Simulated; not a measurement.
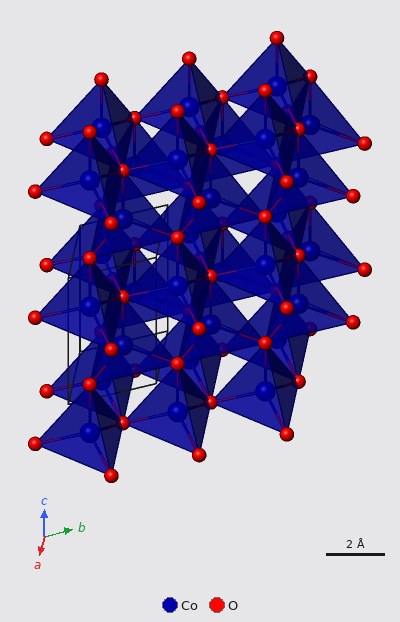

*The input geometry (polyhedral view of the cell of the calculation, repeated 2 × 3 × 2, seen at an oblique angle; polyhedra are completed across the faces of the cell).*

## Run report: CoO, geometry relaxation (part 1 of 2)

CoO (P6₃mc, 4 atoms in the cell), computed with DFT PBE+U, scalar-relativistic, plane waves, PAW, Ueff = 3.32 eV on Co d, spin-polarised.

The structure was built on a prototype by a generator; it need not be a known phase. Figures and captions count atoms from 1; the log counts them from 0 in places.

## The program's output
```
Co: projections on atomic orbitals take those of the free atom [Ne] 3s2 3p6 3d7 4s2, of charge +0.00 (hamiltonian.pseudopotentials.projection_atoms); the dataset's partial waves leave at most 1.4e-6 of an orbital's norm unspanned inside its sphere
O: projections on atomic orbitals take those of the free atom [He] 2s2 2p4, of charge +0.00 (hamiltonian.pseudopotentials.projection_atoms); the dataset's partial waves leave at most 1.9e-8 of an orbital's norm unspanned inside its sphere
Engine: dft, x86_64-unknown-linux-gnu
Pseudopotentials: kind: paw
Pseudopotential: Co, paw, valence charge 17, recommended cutoff 420 eV (normal), Co.paw
Pseudopotential: O, paw, valence charge 6, recommended cutoff 420 eV (normal), O.paw
Functional definition: PBE
  parameter kappa = 0.804
  parameter beta = 0.06672455060314922
  exchange = pbe_x(kappa = kappa, mu = beta*pi^2/3)
  correlation = pbe_c(beta = beta)
Crystal: 4 atoms, lattice volume = 49.724 Å³
Basis set: ecut = 420 eV, 977 PW (Γ), exchange–correlation on 48×48×72 points (8 copies of the dense FFT grid, shifted against one another)
Bands: 32, of which v1, the nominal top of the filled ones, is band 23 counted from 1 (22 counted from 0)
Symmetry: 12 space group operations
Space group: P63mc (ITA 186), of the structure as read, at distance tolerance 3.7e-5 Å
Magnetic group: BNS 186.203 (UNI 1433), of the structure as read, at distance tolerance 3.7e-5 Å
k-points: 95 of 1152 (time reversal used)
Non-local potential: Co, projectors of the file, l = 0: 3, l = 1: 2, l = 2: 3, l = 3: 1
Non-local potential: O, projectors of the file, l = 0: 2, l = 1: 2, l = 2: 1
PAW form: soft (Blöchl's): semilocal exchange-correlation on the pseudo side does not see the compensation charge
PAW one-centre angular grid: Co, 590 points (default); XC on 64 Gauss nodes
PAW one-centre angular grid: O, 110 points (default); XC on 64 Gauss nodes
Initial density: superposition of atomic densities (chi_scale 0.1, normalization cell, long waves kept (reshape's long-wave potential 0.00 eV rms))
Starting moments: Σ|m| = 5.92 μB on 4 of 4 sites
Initial wavefunctions: pseudopotential atomic-orbital guess
Functional: x = pbe(κ = 0.804, μ = 0.2195149727645171), c = pbe(β = 0.06672455060314922)
SCF iter   1: F=—  HF=-11384.892244 eV  |F-HF|=—  |Δ(HF+E_count)|=         —  Δρ=2.87e-1 (↑9.52e-2 ↓2.87e-1)  dr2=5.55e1  dr2_m=5.12e0  M=3.673 μB ∫|m|=3.673 μB  β_m=0.30  ethr=3.10e-3  ⟨swp⟩=5.2  Hψ=22962  notcnv=0
preconditioner: auto → Kerker (q_TF=auto, 2.693 Å⁻¹)  [metal: Δε(μ)=0.005 eV  Ē_g=12.169 eV  σ=0.020 eV  W_gap=0.14  n_scr=22 (ndim 8)  ℏωp=28.8 eV  f_vac=0.001  D(μ)=6.11/eV (n_scr^D=96)]
spin=Collinear: Kerker preconditioning applied to the charge; magnetization (m = ρ↑ − ρ↓) channel mixes plain (no charge-response kernel on spin).
SCF iter   2: F=—  HF=-11380.996301 eV  |F-HF|=—  |Δ(HF+E_count)|=    3.90e0  Δρ=1.02e-1 (↑4.97e-2 ↓1.02e-1)  dr2=3.63e0  dr2_m=1.34e0  M=6.002 μB ∫|m|=6.006 μB  β_m=1.00  ethr=3.10e-3  ⟨swp⟩=3.0  Hψ=14118  notcnv=0  defer=676
SCF iter   3: F=—  HF=-11381.055387 eV  |F-HF|=—  |Δ(HF+E_count)|=   5.91e-2  Δρ=4.04e-2 (↑3.28e-2 ↓4.04e-2)  dr2=1.23e0  dr2_m=5.05e-2  M=6.000 μB ∫|m|=6.004 μB  β_m=0.30  ethr=3.10e-3  ⟨swp⟩=2.9  Hψ=11992  notcnv=0  defer=671
SCF iter   4: F=—  HF=-11382.145881 eV  |F-HF|=—  |Δ(HF+E_count)|=    1.09e0  Δρ=4.08e-2 (↑3.04e-2 ↓4.08e-2)  dr2=1.45e0  dr2_m=5.62e-2  M=6.000 μB ∫|m|=6.002 μB  β_m=0.30  ethr=2.67e-3  ⟨swp⟩=2.7  Hψ=11407  notcnv=0  defer=674
SCF iter   5: F=—  HF=-11382.286835 eV  |F-HF|=—  |Δ(HF+E_count)|=   1.41e-1  Δρ=1.59e-2 (↑7.69e-3 ↓1.59e-2)  dr2=8.41e-2  dr2_m=3.99e-2  M=6.000 μB ∫|m|=6.008 μB  β_m=0.30  ethr=2.67e-3  ⟨swp⟩=2.5  Hψ=10423  notcnv=0  defer=663
SCF iter   6: F=—  HF=-11382.704930 eV  |F-HF|=—  |Δ(HF+E_count)|=   4.18e-1  Δρ=1.77e-2 (↑1.02e-2 ↓1.77e-2)  dr2=1.68e-1  dr2_m=4.58e-2  M=6.000 μB ∫|m|=6.010 μB  β_m=0.30  ethr=1.83e-4  ⟨swp⟩=3.1  Hψ=11414  notcnv=0  defer=663
SCF iter   7: F=—  HF=-11382.889277 eV  |F-HF|=—  |Δ(HF+E_count)|=   1.84e-1  Δρ=1.02e-2 (↑6.35e-3 ↓1.02e-2)  dr2=3.10e-2  dr2_m=2.64e-2  M=6.000 μB ∫|m|=6.009 μB  β_m=0.30  ethr=1.83e-4  ⟨swp⟩=2.4  Hψ=9419  notcnv=0  defer=663
SCF iter   8: F=—  HF=-11383.002911 eV  |F-HF|=—  |Δ(HF+E_count)|=   1.14e-1  Δρ=7.17e-3 (↑7.17e-3 ↓5.78e-3)  dr2=1.31e-2  dr2_m=1.32e-2  M=6.000 μB ∫|m|=6.009 μB  β_m=0.30  ethr=6.74e-5  ⟨swp⟩=2.8  Hψ=11123  notcnv=0  defer=662
Mixer restart at iter 8: flushing history
spin-set hold released at iteration 8 (site moments contracting): the magnetisation degrees of freedom join the quasi-Newton model from the next iteration; the mixer history was flushed
SCF iter   9: F=—  HF=-11383.062921 eV  |F-HF|=—  |Δ(HF+E_count)|=   6.00e-2  Δρ=5.66e-3 (↑4.45e-3 ↓5.66e-3)  dr2=3.81e-3  dr2_m=1.03e-2  M=6.000 μB ∫|m|=6.009 μB  β_m=0.65  ethr=2.84e-5  ⟨swp⟩=2.4  Hψ=8217  notcnv=0  defer=662
SCF iter  10: F=—  HF=-11383.142352 eV  |F-HF|=—  |Δ(HF+E_count)|=   7.94e-2  Δρ=4.19e-3 (↑4.19e-3 ↓2.33e-3)  dr2=8.68e-3  dr2_m=7.18e-4  M=6.000 μB ∫|m|=6.009 μB  β_m=0.59  ethr=8.28e-6  ⟨swp⟩=2.3  Hψ=10797  notcnv=0  defer=662
Mixer restart at iter 10: flushing history
SCF iter  11: F=—  HF=-11380.082830 eV  |F-HF|=—  |Δ(HF+E_count)|=         —  Δρ=1.98e-3 (↑8.51e-4 ↓1.98e-3)  dr2=7.89e-4  dr2_m=5.38e-4  M=6.000 μB ∫|m|=6.010 μB  β_m=1.00  ethr=8.28e-6  ⟨swp⟩=2.1  Hψ=12515  notcnv=0  defer=671
Mixer restart at iter 11: flushing history
SCF iter  12: F=—  HF=-11383.141185 eV  |F-HF|=—  |Δ(HF+E_count)|=    3.06e0  Δρ=9.43e-4 (↑2.73e-4 ↓9.43e-4)  dr2=3.29e-4  dr2_m=1.27e-4  M=6.000 μB ∫|m|=6.009 μB  β_m=0.59  ethr=1.09e-4  ⟨swp⟩=1.5  Hψ=7454  notcnv=0  defer=659
SCF iter  13: F=—  HF=-11383.141325 eV  |F-HF|=—  |Δ(HF+E_count)|=   1.40e-4  Δρ=3.73e-4 (↑3.73e-4 ↓3.67e-4)  dr2=6.50e-5  dr2_m=2.35e-5  M=6.000 μB ∫|m|=6.009 μB  β_m=0.70  ethr=7.15e-7  ⟨swp⟩=1.9  Hψ=8465  notcnv=0  defer=659
SCF iter  14: F=—  HF=-11383.141391 eV  |F-HF|=—  |Δ(HF+E_count)|=   6.62e-5  Δρ=2.12e-4 (↑1.16e-4 ↓2.12e-4)  dr2=2.49e-5  dr2_m=5.46e-6  M=6.000 μB ∫|m|=6.009 μB  β_m=0.79  ethr=1.41e-7  ⟨swp⟩=2.2  Hψ=8437  notcnv=0  defer=659
SCF iter  15: F=—  HF=-11383.141415 eV  |F-HF|=—  |Δ(HF+E_count)|=   2.39e-5  Δρ=1.15e-4 (↑6.76e-5 ↓1.15e-4)  dr2=9.02e-6  dr2_m=6.56e-7  M=6.000 μB ∫|m|=6.009 μB  β_m=0.88  ethr=5.42e-8  ⟨swp⟩=2.1  Hψ=8750  notcnv=0  defer=659
SCF iter  16: F=—  HF=-11383.141419 eV  |F-HF|=—  |Δ(HF+E_count)|=         —  Δρ=7.58e-5 (↑3.97e-5 ↓7.58e-5)  dr2=1.80e-6  dr2_m=5.68e-7  M=6.000 μB ∫|m|=6.009 μB  β_m=1.00  ethr=1.96e-8  ⟨swp⟩=2.5  Hψ=9499  notcnv=0  defer=659
Mixer restart at iter 16: flushing history
SCF iter  17: F=—  HF=-11380.431219 eV  |F-HF|=—  |Δ(HF+E_count)|=         —  Δρ=2.33e-2 (↑3.14e-5 ↓2.33e-2)  dr2=2.02e-1  dr2_m=6.18e-2  M=6.000 μB ∫|m|=6.001 μB  ethr=1.09e-4  ⟨swp⟩=1.5  Hψ=7114  notcnv=0  defer=659
Mixer restart at iter 17: flushing history
SCF iter  18: F=—  HF=-11383.141419 eV  |F-HF|=—  |Δ(HF+E_count)|=         —  Δρ=5.82e-5 (↑4.33e-5 ↓5.82e-5)  dr2=1.68e-6  dr2_m=2.84e-7  M=6.000 μB ∫|m|=6.009 μB  β_m=0.88  ethr=3.92e-9  ⟨swp⟩=4.6  Hψ=19422  notcnv=0  defer=656
SCF iter  19: F=—  HF=-11383.141420 eV  |F-HF|=—  |Δ(HF+E_count)|=   1.54e-6  Δρ=4.16e-5 (↑2.81e-5 ↓4.16e-5)  dr2=1.02e-6  dr2_m=1.43e-7  M=6.000 μB ∫|m|=6.009 μB  β_m=0.93  ethr=3.66e-9  ⟨swp⟩=2.0  Hψ=11970  notcnv=0  defer=656
SCF iter  20: F=—  HF=-11383.141421 eV  |F-HF|=—  |Δ(HF+E_count)|=   5.72e-7  Δρ=3.57e-5 (↑2.66e-5 ↓3.57e-5)  dr2=6.80e-7  dr2_m=8.14e-8  M=6.000 μB ∫|m|=6.009 μB  β_m=0.97  ethr=2.23e-9  ⟨swp⟩=2.0  Hψ=9790  notcnv=0  defer=656
SCF iter  21: F=—  HF=-11383.141422 eV  |F-HF|=—  |Δ(HF+E_count)|=   6.98e-7  Δρ=3.46e-5 (↑2.42e-5 ↓3.46e-5)  dr2=1.08e-6  dr2_m=2.07e-8  M=6.000 μB ∫|m|=6.009 μB  β_m=0.72  ethr=1.48e-9  ⟨swp⟩=2.0  Hψ=9790  notcnv=0  defer=656
SCF iter  22: F=-11383.141421 eV  HF=-11383.141421 eV  |F-HF|=1.50e-8  |Δ(HF+E_count)|=   2.05e-7  Δρ=4.21e-6 (↑3.27e-6 ↓4.21e-6)  dr2=1.72e-8  dr2_m=6.60e-10  M=6.000 μB ∫|m|=6.009 μB  ethr=2.17e-10  ⟨swp⟩=10.3  Hψ=40582  notcnv=0
SCF 1 converged in 22 iterations: F = -11383.141421 eV  dr2 = 1.72e-8
  greatest PAW one-centre occupation: 1.003 electrons in one spin orbital (limit 2), on the Co atom at site 1 (counted from 0), in its partial waves of l = 1
relax step   1: F+E_penalty+E_count = -11383.14142133 eV  Δ(F+E_penalty+E_count) = +0.000e0 eV  max|allowed force component| = 3.865e-3 eV/Å  Δτ_max = 0.0000 Å  P = +0.443 GPa  Ω = 49.724 Å³  (22 SCF iters, dr2 threshold 1.00e-7 eV, accepted)
Crystal: 4 atoms, lattice volume = 49.814 Å³
Initial density: handed on by an earlier stage of this run
Starting moments: Σ|m| = 5.92 μB on 4 of 4 sites; this step starts from the density that it was given
Initial wavefunctions: those handed on with the density
iter 1 solved again at ethr=5.21e-8 eV; its pass at ethr=3.10e-3 eV (dr2=2.40e-5 eV) is discarded
SCF iter   1: F=—  HF=-11383.141255 eV  |F-HF|=—  |Δ(HF+E_count)|=         —  Δρ=1.22e-4 (↑1.06e-4 ↓1.22e-4)  dr2=1.70e-5  dr2_m=1.84e-6  M=6.000 μB ∫|m|=6.009 μB  β_m=0.30  ethr=5.21e-8  ⟨swp⟩=2.0  Hψ=27234  notcnv=0
preconditioner: auto → Resta (q_TF=auto, 2.692 Å⁻¹)  ε∞=6.5  [insulator: Δε(μ)=0.558 eV  Ē_g=12.330 eV  σ=0.020 eV  W_gap=1.00  n_scr=22 (ndim 8)  ℏωp=28.8 eV  f_vac=0.081  D(μ)=0.00/eV (n_scr^D=0)  ε∞_Penn≈6.5]
spin=Collinear: Resta preconditioning applied to the charge; magnetization (m = ρ↑ − ρ↓) channel mixes plain (no charge-response kernel on spin).
SCF iter   2: F=—  HF=-11383.141254 eV  |F-HF|=—  |Δ(HF+E_count)|=   6.31e-7  Δρ=8.43e-5 (↑6.12e-5 ↓8.43e-5)  dr2=6.76e-6  dr2_m=9.32e-7  M=6.000 μB ∫|m|=6.009 μB  β_m=0.50  ethr=3.70e-8  ⟨swp⟩=1.7  Hψ=7683  notcnv=0
SCF iter   3: F=—  HF=-11383.141255 eV  |F-HF|=—  |Δ(HF+E_count)|=   1.10e-6  Δρ=3.49e-5 (↑2.11e-5 ↓3.49e-5)  dr2=1.52e-6  dr2_m=1.08e-7  M=6.000 μB ∫|m|=6.009 μB  β_m=0.58  ethr=1.47e-8  ⟨swp⟩=1.6  Hψ=6899  notcnv=0
SCF iter   4: F=-11383.141256 eV  HF=-11383.141256 eV  |F-HF|=6.74e-8  |Δ(HF+E_count)|=   3.12e-7  Δρ=1.56e-5 (↑1.30e-5 ↓1.56e-5)  dr2=3.07e-7  dr2_m=2.84e-9  M=6.000 μB ∫|m|=6.009 μB  ethr=8.70e-10  ⟨swp⟩=6.0  Hψ=35257  notcnv=0
SCF 2 converged in 4 iterations: F = -11383.141256 eV  dr2 = 3.07e-7
relax step   2: F+E_penalty+E_count = -11383.14125586 eV  Δ(F+E_penalty+E_count) = +1.655e-4 eV  max|allowed force component| = 2.663e-3 eV/Å  Δτ_max = 0.0000 Å  P = +0.196 GPa  Ω = 49.814 Å³  energy of the carried Pulay correction = -3.441e-4 eV  (4 SCF iters, dr2 threshold 4.00e-7 eV, accepted)
Crystal: 4 atoms, lattice volume = 49.885 Å³
iter 1 solved again at ethr=3.40e-8 eV; its pass at ethr=3.10e-3 eV (dr2=1.57e-5 eV) is discarded
SCF iter   1: F=—  HF=-11383.141026 eV  |F-HF|=—  |Δ(HF+E_count)|=         —  Δρ=1.05e-4 (↑8.59e-5 ↓1.05e-4)  dr2=1.17e-5  dr2_m=1.40e-6  M=6.000 μB ∫|m|=6.009 μB  β_m=0.30  ethr=3.40e-8  ⟨swp⟩=2.0  Hψ=27234  notcnv=0
preconditioner: auto → Resta (q_TF=auto, 2.692 Å⁻¹)  ε∞=6.5  [insulator: Δε(μ)=0.559 eV  Ē_g=12.321 eV  σ=0.020 eV  W_gap=1.00  n_scr=22 (ndim 8)  ℏωp=28.8 eV  f_vac=0.081  D(μ)=0.00/eV (n_scr^D=0)  ε∞_Penn≈6.5]
spin=Collinear: Resta preconditioning applied to the charge; magnetization (m = ρ↑ − ρ↓) channel mixes plain (no charge-response kernel on spin).
SCF iter   2: F=—  HF=-11383.141025 eV  |F-HF|=—  |Δ(HF+E_count)|=   1.91e-7  Δρ=7.49e-5 (↑5.24e-5 ↓7.49e-5)  dr2=5.16e-6  dr2_m=7.13e-7  M=6.000 μB ∫|m|=6.009 μB  β_m=0.53  ethr=2.54e-8  ⟨swp⟩=1.0  Hψ=6080  notcnv=0
SCF iter   3: F=—  HF=-11383.141026 eV  |F-HF|=—  |Δ(HF+E_count)|=   1.09e-6  Δρ=2.76e-5 (↑1.80e-5 ↓2.76e-5)  dr2=1.12e-6  dr2_m=5.63e-8  M=6.000 μB ∫|m|=6.009 μB  β_m=0.59  ethr=1.12e-8  ⟨swp⟩=2.1  Hψ=8298  notcnv=0
SCF iter   4: F=—  HF=-11383.141027 eV  |F-HF|=—  |Δ(HF+E_count)|=   3.14e-7  Δρ=1.53e-5 (↑1.17e-5 ↓1.53e-5)  dr2=2.72e-7  dr2_m=4.39e-9  M=6.000 μB ∫|m|=6.009 μB  β_m=0.60  ethr=2.43e-9  ⟨swp⟩=2.0  Hψ=8465  notcnv=0
SCF iter   5: F=-11383.141027 eV  HF=-11383.141027 eV  |F-HF|=5.86e-8  |Δ(HF+E_count)|=   8.30e-8  Δρ=6.51e-6 (↑4.94e-6 ↓6.51e-6)  dr2=4.13e-8  dr2_m=2.87e-9  M=6.000 μB ∫|m|=6.009 μB  ethr=2.09e-10  ⟨swp⟩=7.5  Hψ=33067  notcnv=0
SCF 3 converged in 5 iterations: F = -11383.141027 eV  dr2 = 4.13e-8
relax step   3: F+E_penalty+E_count = -11383.14102693 eV  Δ(F+E_penalty+E_count) = +2.289e-4 eV  max|allowed force component| = 1.104e-3 eV/Å  Δτ_max = 0.0001 Å  P = -0.000 GPa  Ω = 49.885 Å³  energy of the carried Pulay correction = -6.172e-4 eV  (5 SCF iters, dr2 threshold 9.62e-8 eV, accepted)
Initial wavefunctions: pseudopotential atomic-orbital guess (no wavefunctions were taken with the density)
iter 1 solved again at ethr=1.12e-7 eV; its pass at ethr=3.10e-3 eV (dr2=5.14e-5 eV) is discarded
SCF iter   1: F=—  HF=-11383.140237 eV  |F-HF|=—  |Δ(HF+E_count)|=         —  Δρ=2.16e-4 (↑1.41e-4 ↓2.16e-4)  dr2=1.24e-6  dr2_m=3.09e-6  M=6.000 μB ∫|m|=6.009 μB  β_m=0.30  ethr=1.12e-7  ⟨swp⟩=3.1  Hψ=39632  notcnv=0
preconditioner: auto → Resta (q_TF=auto, 2.692 Å⁻¹)  ε∞=6.5  [insulator: Δε(μ)=0.561 eV  Ē_g=12.321 eV  σ=0.020 eV  W_gap=1.00  n_scr=22 (ndim 8)  ℏωp=28.8 eV  f_vac=0.081  D(μ)=0.00/eV (n_scr^D=0)  ε∞_Penn≈6.5]
spin=Collinear: Resta preconditioning applied to the charge; magnetization (m = ρ↑ − ρ↓) channel mixes plain (no charge-response kernel on spin).
SCF iter   2: F=—  HF=-11383.140951 eV  |F-HF|=—  |Δ(HF+E_count)|=   7.14e-4  Δρ=1.52e-4 (↑9.90e-5 ↓1.52e-4)  dr2=5.74e-7  dr2_m=1.51e-6  M=6.000 μB ∫|m|=6.009 μB  β_m=0.63  ethr=2.69e-9  ⟨swp⟩=2.0  Hψ=8748  notcnv=0
SCF iter   3: F=—  HF=-11383.141645 eV  |F-HF|=—  |Δ(HF+E_count)|=   6.93e-4  Δρ=1.17e-5 (↑9.86e-6 ↓1.17e-5)  dr2=6.48e-8  dr2_m=6.17e-9  M=6.000 μB ∫|m|=6.009 μB  β_m=0.57  ethr=1.25e-9  ⟨swp⟩=2.0  Hψ=8720  notcnv=0
SCF iter   4: F=—  HF=-11383.141647 eV  |F-HF|=—  |Δ(HF+E_count)|=   2.57e-6  Δρ=1.87e-6 (↑1.87e-6 ↓1.55e-6)  dr2=4.29e-9  dr2_m=2.09e-10  M=6.000 μB ∫|m|=6.009 μB  β_m=0.70  ethr=1.41e-10  ⟨swp⟩=2.2  Hψ=8181  notcnv=0
SCF iter   5: F=—  HF=-11383.141647 eV  |F-HF|=—  |Δ(HF+E_count)|=   1.04e-8  Δρ=1.36e-6 (↑1.21e-6 ↓1.36e-6)  dr2=2.75e-9  dr2_m=3.60e-11  M=6.000 μB ∫|m|=6.009 μB  β_m=0.65  ethr=9.33e-12  ⟨swp⟩=2.1  Hψ=9528  notcnv=0
SCF iter   6: F=—  HF=-11383.141647 eV  |F-HF|=—  |Δ(HF+E_count)|=   1.24e-9  Δρ=7.43e-7 (↑4.74e-7 ↓7.43e-7)  dr2=7.55e-10  dr2_m=2.41e-11  M=6.000 μB ∫|m|=6.009 μB  β_m=0.80  ethr=5.98e-12  ⟨swp⟩=2.0  Hψ=8544  notcnv=0
SCF iter   7: F=-11383.141647 eV  HF=-11383.141647 eV  |F-HF|=6.00e-11  |Δ(HF+E_count)|=  8.04e-10  Δρ=2.24e-7 (↑9.95e-8 ↓2.24e-7)  dr2=2.81e-11  dr2_m=3.55e-12  M=6.000 μB ∫|m|=6.009 μB  ethr=1.00e-12  ⟨swp⟩=4.0  Hψ=27823  notcnv=0
SCF 4 converged in 7 iterations: F = -11383.141647 eV  dr2 = 2.81e-11
  greatest PAW one-centre occupation: 1.003 electrons in one spin orbital (limit 2), on the Co atom at site 0 (counted from 0), in its partial waves of l = 1
relax step   4: F+E_penalty+E_count = -11383.14164717 eV  Δ(F+E_penalty+E_count) = -6.202e-4 eV  max|allowed force component| = 1.145e-3 eV/Å  Δτ_max = 0.0000 Å  P = +0.018 GPa  Ω = 49.885 Å³  stress off target by 1.86e-2 GPa  SCF on the basis re-selected at this cell (its energy is not comparable with the rows above)  (7 SCF iters)
```

Timing: a run of the PBE+U cell relaxation behind this (4 atoms in its input) needed 1.9 min of wall time on 2 threads of Intel Xeon at 2.7 GHz, with a peak memory of 0.67 GiB. Command: `dft run input.yaml --threads 2 --pin off --max-ram 5120MiB --backend cpu --events-out ev --progress --plain --runs-dir out`. The host was shared with other jobs. The program was a development build.
